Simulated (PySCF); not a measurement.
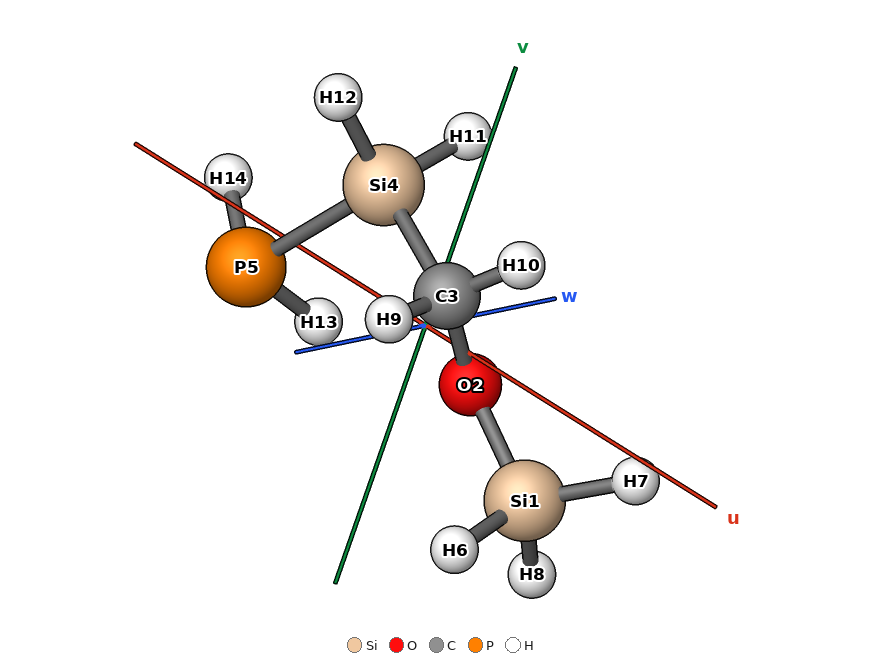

The lines u, v and w are the principal axes of the static dipole polarisability. Computed geometry: PBE0-D3(BJ)/def2-SVP optimisation. No frequency run is at hand to confirm it as a minimum. Computed with LC-wPBE/def2-SVPD (PySCF 2.14.0).

Along which axis is the molecule most polarisable, and along which least?

Most along u (close to the long direction Si1···P5), least along w.

Give the three principal values.

u 107.5, v 99.5, w 84.0 bohr³; mean 97.0, anisotropy 20.7 bohr³.

Run time: the TDDFT LC-wPBE/def2-SVPD run behind this (14 atoms in its input) took 5.6 min (wall time) on one thread of Arm Neoverse N1, with a peak memory of 0.87 GiB. The host was shared with other jobs.
